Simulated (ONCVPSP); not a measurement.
**Ge: generating and testing an ONCV potential**

Aim: build the potential from the settings below, then test how well it stands in for the atom: other configurations, scattering, ghost states and the plane-wave cutoff that it needs.

Program: ONCVPSP 4.0.1.1 (patched build). Reference atom: LDA (Perdew-Wang 92), scalar-relativistic, spherical and spin-unpolarised. All values are calculated.

### 1 Settings

The settings as typed:

```json
{
  "element": "germanium (Ge, Z = 32)",
  "type": "optimised norm-conserving Vanderbilt (ONCV)",
  "frozen core": "[Ne] 3s2",
  "valence charge": "20",
  "reference configuration": "3p6 3d10 4s1.5 4p2.5",
  "partial waves": "4s: rc 1.50 bohr, ncon 4, nbas 8, qcut 4.2 1/bohr, 1 projector; 3p+4p: rc 1.00 bohr, ncon 4, nbas 7, qcut 14.2 1/bohr, 3 projectors, debl 2.4 Ha; 3d: rc 0.80 bohr, ncon 4, nbas 9, qcut 22.9 1/bohr, 2 projectors, debl 0.8 Ha; f scattering state at 0.15 Ha: rc 1.40 bohr, ncon 3, nbas 7, qcut 9 1/bohr, 1 projector",
  "local potential": "polynomial inside 0.65 bohr (lpopt 5, dvloc0 1 Ha)",
  "core correction": "not asked for"
}
```

An earlier all-electron run gives the scale for the radii.

All-electron outer shells of the reference configuration (LDA (PZ), scalar-relativistic, ld1.x):

```
shell  level (eV)  outermost node (bohr)  outermost maximum (bohr)
   2p    -1198.94                      –                      0.14
   3s     -168.64                   0.26                      0.54
   3p     -116.28                   0.23                      0.54
   3d      -30.43                      –                      0.50
   4s      -12.45                   0.77                      1.73
   4p       -4.40                   0.82                      2.16
```

### 2 Generating the potential

Contents of Ge.dat:

```
# ATOM AND REFERENCE CONFIGURATION
# atsym  z   nc   nv     iexc    psfile
  Ge 32.00    4    4  -001012      upf
#
#   n    l    f
    1    0    2.00
    2    0    2.00
    2    1    6.00
    3    0    2.00
    3    1    6.00
    3    2   10.00
    4    0    1.50
    4    1    2.50
#
# PSEUDOPOTENTIAL AND OPTIMIZATION
# lmax
    3
#
#   l,   rc,      ep,       ncon, nbas, qcut
    0    1.50    0.00    4    8    4.20
    1    1.00    0.00    4    7   14.20
    2    0.80    0.00    4    9   22.90
    3    1.40    0.15    3    7    9.00
#
# LOCAL POTENTIAL
# lloc, lpopt,  rc(5),   dvloc0
    4    5    0.65    1.00
#
# VANDERBILT-KLEINMAN-BYLANDER PROJECTORs
# l, nproj, debl
    0    1    1.20
    1    3    2.40
    2    2    0.80
    3    1    3.00
#
# MODEL CORE CHARGE
# icmod, fcfact, rcfact
    0    0.00    0.00
#
# LOG DERIVATIVE ANALYSIS
# epsh1, epsh2, depsh
   -6.00    5.00    0.04
#
# OUTPUT GRID
# rlmax, drl
    6.00    0.01
#
# TEST CONFIGURATIONS
# ncnf
    4
# nvcnf
#   n    l    f
    4
    3    1    6.00
    3    2   10.00
    4    0    2.00
    4    1    2.00
#
    4
    3    1    6.00
    3    2   10.00
    4    0    2.00
    4    1    1.00
#
    4
    3    1    6.00
    3    2   10.00
    4    0    2.00
    4    1    0.00
#
    4
    3    1    6.00
    3    2   10.00
    4    0    0.00
    4    1    4.00
#
```

Command:

```
$ oncvpsp.x < Ge.dat > Ge.out
```

The output, Ge.out (without the consistency checks and plot data):

```text
ONCVPSP  (Optimized Norm-Conservinng Vanderbilt PSeudopotential)
scalar-relativistic version 4.0.1.1, modified

#   n    l    f        energy (Ha)
    1    0    2.00    -4.0211361E+02
    2    0    2.00    -5.0358636E+01
    2    1    6.00    -4.4060042E+01
    3    0    2.00    -6.1975143E+00
    3    1    6.00    -4.2734543E+00
    3    2   10.00    -1.1185601E+00
    4    0    1.50    -4.5725960E-01
    4    1    2.50    -1.6150434E-01

Reference configufation results
  iterations    26
  all-electron total energy (Ha)   -2.09575295D+03

Begin loop to  construct optimized pseudo wave functions
and semi-local pseudopoentials for all angular momenta

Calculating optimized projector #   1

 for l=   0

    Fraction of norm inside rc  0.229975
    Optimizing pswf for qcut=   4.21 a_B^-1,  ecut=   8.86 Ha
    Residual kinetic energy error=  7.58D-04 Ha

    Energy error per electron        Cutoff
         Ha          eV             Ha
         0.01000     0.27211        5.96
         0.00100     0.02721        8.68
         0.00010     0.00272       19.86
         0.00001     0.00027       55.22

   Wellstate for l =  1  n =  5
     eigenvalue =   2.2385
     asymptotic potential =   2.7385
     half-point radius =  2.5038

Calculating optimized projector #   1

 for l=   1

    Fraction of norm inside rc  0.901479
    Optimizing pswf for qcut=  14.20 a_B^-1,  ecut= 100.78 Ha
    Residual kinetic energy error=  1.61D-07 Ha

    Energy error per electron        Cutoff
         Ha          eV             Ha
         0.01000     0.27211       49.91
         0.00100     0.02721       63.39
         0.00010     0.00272       74.99
         0.00001     0.00027       85.21

Calculating optimized projector #   2

 for l=   1

    Fraction of norm inside rc  0.023987
    Optimizing pswf for qcut=  14.20 a_B^-1,  ecut= 100.78 Ha
    Residual kinetic energy error=  1.43D-08 Ha

    Energy error per electron        Cutoff
         Ha          eV             Ha
         0.01000     0.27211       33.04
         0.00100     0.02721       47.83
         0.00010     0.00272       61.13
         0.00001     0.00027       72.09

Calculating optimized projector #   3

 for l=   1

    Fraction of norm inside rc  0.044276
    Optimizing pswf for qcut=  14.20 a_B^-1,  ecut= 100.78 Ha
    Residual kinetic energy error=  6.16D-08 Ha

    Energy error per electron        Cutoff
         Ha          eV             Ha
         0.01000     0.27211       38.64
         0.00100     0.02721       52.73
         0.00010     0.00272       65.03
         0.00001     0.00027       75.01

WARNING wellstate: negative energy specified for n= 4 l=  2
WARNING scattering state with energy  0.25000000
WARNING will be used for the first projector

   Wellstate for l =  2  n =  4
     eigenvalue =   0.2500
     asymptotic potential =   0.7500
     half-point radius =  6.1895

Calculating optimized projector #   1

 for l=   2

    Fraction of norm inside rc  0.654673
    Optimizing pswf for qcut=  22.89 a_B^-1,  ecut= 261.93 Ha
    Residual kinetic energy error=  2.96D-08 Ha

    Energy error per electron        Cutoff
         Ha          eV             Ha
         0.01000     0.27211      148.71
         0.00100     0.02721      178.73
         0.00010     0.00272      203.03
         0.00001     0.00027      223.11

Calculating optimized projector #   2

 for l=   2

    Fraction of norm inside rc  0.018177
    Optimizing pswf for qcut=  22.89 a_B^-1,  ecut= 261.93 Ha
    Residual kinetic energy error=  1.52D-09 Ha

    Energy error per electron        Cutoff
         Ha          eV             Ha
         0.01000     0.27211       96.36
         0.00100     0.02721      136.20
         0.00010     0.00272      169.88
         0.00001     0.00027      197.28

   Wellstate for l =  3  n =  4
     eigenvalue =   0.1500
     asymptotic potential =   0.6500
     half-point radius = 18.0462

Calculating optimized projector #   1

 for l=   3

    Fraction of norm inside rc  0.000025
    Optimizing pswf for qcut=   8.99 a_B^-1,  ecut=  40.44 Ha
    Residual kinetic energy error=  5.03D-10 Ha

    Energy error per electron        Cutoff
         Ha          eV             Ha
         0.01000     0.27211        0.33
         0.00100     0.02721        0.74
         0.00010     0.00272        1.98
         0.00001     0.00027        6.09

Construct Vanderbilt / Kleinmman-Bylander projectors

B matrix Hermiticity error, ll=   1
   1   2    5.0320E-04
   1   3   -1.0420E-03
   2   3    9.2465E-05

  Orthonormal projector coefficients  1.3955E+01  3.2249E+00  3.9974E-01

B matrix Hermiticity error, ll=   2
   1   2    1.1812E-04

  Orthonormal projector coefficients -2.4513E+01 -5.5149E+00

Pseudoatom total energy -230.993620

Diagnostic tests using Vanderbilt-Kleinman-Bylander pseudopotentials
  1 or more projectors used as specified by nproj input data

   l    rcore       rmatch      e in        delta e   norm test  slope test

   0   1.5022667   1.5478788  -0.4572596  -0.0000011   1.0000022   0.9999870

   1   1.0001943   1.0305623  -4.2734543   0.0000187   1.0002709   1.0002944
   1   1.0001943   1.0305623  -0.1615043   0.0000174   1.0001465   1.0001111
   1   1.0001943   1.0305623   2.2384957   0.0003016   1.0005344   1.0005344

   2   0.8016025   0.8259409  -1.1185601  -0.0000364   1.0002331   1.0002418
   2   0.8016025   0.8259409   0.2500000  -0.0000532   1.0004447   1.0004447

   3   1.4065956   1.4493029   0.1500000  -0.0000241   1.0000083   1.0000083

 Testing for bound ghosts
   n   l    E NL Schr. Eq   E Basis Diag.   E Cutoff

       0                      -14.628730     82.37  WARNING - GHOST(-)
   1   0       -0.457261       -0.440532     82.37

   2   1       -4.273436       -4.273406    303.63
   3   1       -0.161487        0.236500    303.63

   3   2       -1.118597       -1.103104    689.39

 Testing for highly-localized positive-energy ghosts
       l    <radius>/rc     E Basis Diag.   E Cutoff

Test configuration 0

   n   l     f        eae           eps        diff
   1   0  2.0000 -402.11360957
   2   0  2.0000  -50.35863624
   2   1  6.0000  -44.06004155
   3   0  2.0000   -6.19751425
   3   1  6.0000   -4.27345428   -4.27343554    1.87D-05
   3   2 10.0000   -1.11856011   -1.11859652   -3.64D-05
   4   0  1.5000   -0.45725960   -0.45726067   -1.07D-06
   4   1  2.5000   -0.16150434   -0.16148695    1.74D-05

    Total energies and differences
      AE_ref= -2.09575295D+03  AE_tst= -2.09575295D+03  dif=  0.00D+00
      PS_ref= -2.30993620D+02  PS_tst= -2.30993620D+02  dif= -4.55D-13
      PSP excitation error=  4.55D-13

Test configuration 1

   n   l     f        eae           eps        diff
   1   0  2.0000 -402.08006791
   2   0  2.0000  -50.32627815
   2   1  6.0000  -44.02771123
   3   0  2.0000   -6.16429471
   3   1  6.0000   -4.24034169   -4.24303453   -2.69D-03
   3   2 10.0000   -1.08628908   -1.08876367   -2.47D-03
   4   0  2.0000   -0.43899520   -0.43883393    1.61D-04
   4   1  2.0000   -0.14871438   -0.14872598   -1.16D-05

    Total energies and differences
      AE_ref= -2.09575295D+03  AE_tst= -2.09589946D+03  dif= -1.47D-01
      PS_ref= -2.30993620D+02  PS_tst= -2.31140104D+02  dif= -1.46D-01
      PSP excitation error= -2.92D-05

Test configuration 2

   n   l     f        eae           eps        diff
   1   0  2.0000 -402.41701054
   2   0  2.0000  -50.66024650
   2   1  6.0000  -44.36208384
   3   0  2.0000   -6.49803710
   3   1  6.0000   -4.57407500   -4.57726783   -3.19D-03
   3   2 10.0000   -1.41913436   -1.42217040   -3.04D-03
   4   0  2.0000   -0.74021131   -0.73989446    3.17D-04
   4   1  1.0000   -0.42146137   -0.42142345    3.79D-05

    Total energies and differences
      AE_ref= -2.09575295D+03  AE_tst= -2.09561905D+03  dif=  1.34D-01
      PS_ref= -2.30993620D+02  PS_tst= -2.30859658D+02  dif=  1.34D-01
      PSP excitation error= -6.32D-05

Test configuration 3

   n   l     f        eae           eps        diff
   1   0  2.0000 -402.82842097
   2   0  2.0000  -51.06508515
   2   1  6.0000  -44.76777488
   3   0  2.0000   -6.90192104
   3   1  6.0000   -4.97785661   -4.98135850   -3.50D-03
   3   2 10.0000   -1.82088312   -1.82441621   -3.53D-03
   4   0  2.0000   -1.08894223   -1.08826196    6.80D-04

    Total energies and differences
      AE_ref= -2.09575295D+03  AE_tst= -2.09504172D+03  dif=  7.11D-01
      PS_ref= -2.30993620D+02  PS_tst= -2.30282382D+02  dif=  7.11D-01
      PSP excitation error= -1.24D-05

Test configuration 4

   n   l     f        eae           eps        diff
   1   0  2.0000 -402.20655364
   2   0  2.0000  -50.44831893
   2   1  6.0000  -44.14956232
   3   0  2.0000   -6.28990397
   3   1  6.0000   -4.36549055   -4.35725689    8.23D-03
   3   2 10.0000   -1.20805880   -1.20068924    7.37D-03
   4   1  4.0000   -0.19593250   -0.19594504   -1.25D-05

    Total energies and differences
      AE_ref= -2.09575295D+03  AE_tst= -2.09529809D+03  dif=  4.55D-01
      PS_ref= -2.30993620D+02  PS_tst= -2.30538148D+02  dif=  4.55D-01
      PSP excitation error= -6.14D-04
```

Wall time 5.2 s (1 thread of Neoverse-V1, shared host).

The projector energies used in the d channel were -1.119, 0.250 Ha; the program set a typed value aside.

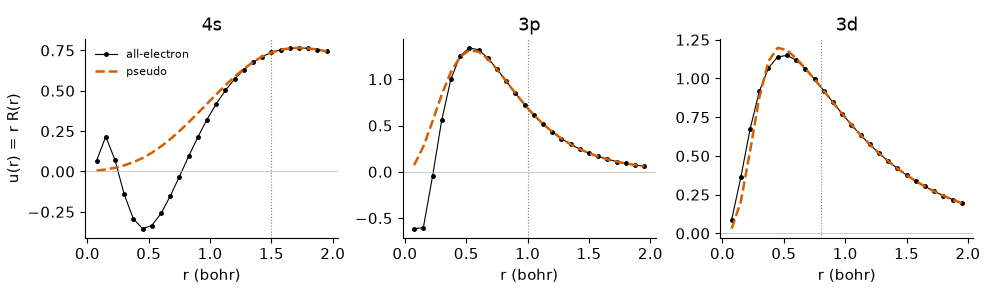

Bound waves of the atom and their pseudo partners (4s, 3p, 3d), with the matching radii dotted. The curves join 26 sampled radii, too few to resolve the innermost nodes.

### 3 The configuration tests of the same run

Energies count from the reference configuration 3p6 3d10 4s1.5 4p2.5; the error is all-electron less pseudo.

| valence configuration | charge | ΔE all-electron (eV) | error AE − PS (meV) |
| --- | --- | --- | --- |
| 3p6 3d10 4s2 4p2 | 0 | -3.987 | -0.8 |
| 3p6 3d10 4s2 4p1 | +1 | 3.644 | -1.7 |
| 3p6 3d10 4s2 4p0 | +2 | 19.353 | -0.3 |
| 3p6 3d10 4s0 4p4 | 0 | 12.377 | -17 |

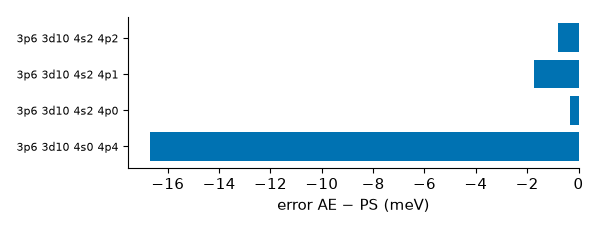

Error of the potential in each test configuration.

### 4 Does it scatter like the atom?

Taken from the files of the generation run. The phase is arctan(r·R′/R) of the radial function R, unwrapped, with energies in Ha. A pole is an energy at which the radial function vanishes at the test radius. The pseudo phase is shifted by a multiple of π to meet the all-electron one at the reference energy. Levels narrower than the energy grid can be missing from the poles. The last column is the largest difference on the grid between −0.5 and +0.5 Ha.

```tsv
channel	radius (bohr)	reference (Ha)	poles AE	poles PS	window around the reference with phases within 0.05 rad (Ha)	largest difference near zero (rad)
s	1.52	-0.46	3.82	2.40	-5.4 to 1.5	0.018
p	1.01	-0.16	-2.85	-2.85	the whole range	0.000
d	0.81	-1.12	2.40	2.40	the whole range	0.000
f	1.42	0.15	none	none	the whole range	0.000
```

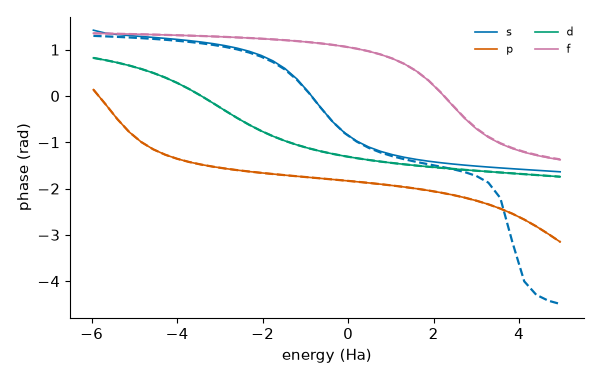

Phases by channel: all-electron solid, pseudo dashed.

### 5 Convergence and ghost test

Read off the output, the cutoffs (Ha) at which the residual kinetic energy of the hardest occupied pseudo-wave falls to 1 and 0.1 mHa per electron: 179 Ha and 203 Ha.

The program's own ghost test: GHOST(-) flagged for s at -398.1 eV; no localised positive-energy state flagged.

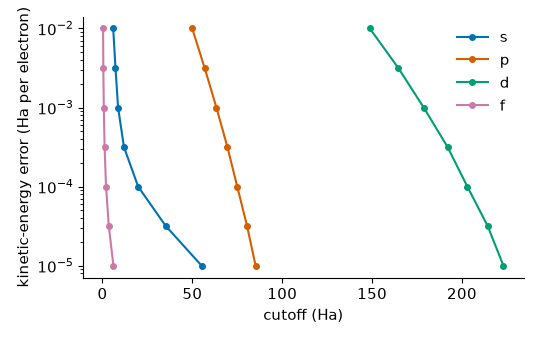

Convergence profile of the first projector's wave in each channel.

### 6 Results

```
                                                quantity                          value
  cutoffs for 1 and 0.1 mHa per electron, occupied waves              179 Ha and 203 Ha
                                            bound ghosts                s at -398.07 eV
                                          GHOST(+) flags             none at low energy
                            largest test error (AE − PS)  -17 meV, for 3p6 3d10 4s0 4p4
largest phase difference near zero energy, channels read                      0.018 rad
                 projector energies reset by the program            d: -1.119, 0.250 Ha
```

**Reading.** A bound ghost (s) makes it unfit for use: electrons can fall into a state that the atom doesn't have. By total energies transferability is good: the largest error is 17 meV on 12.4 eV, for 3p6 3d10 4s0 4p4. Atomic tests can pass in spite of a ghost, since they solve only for the levels asked. It counts as very hard, with 179 Ha needed at the looser tolerance. At the looser tolerance the 3d wave is the slowest; 3p needs 63 Ha. Near zero energy the phases of the channels with partial waves agree within 0.018 rad. These are tests on the free atom; a crystal test is still owed.
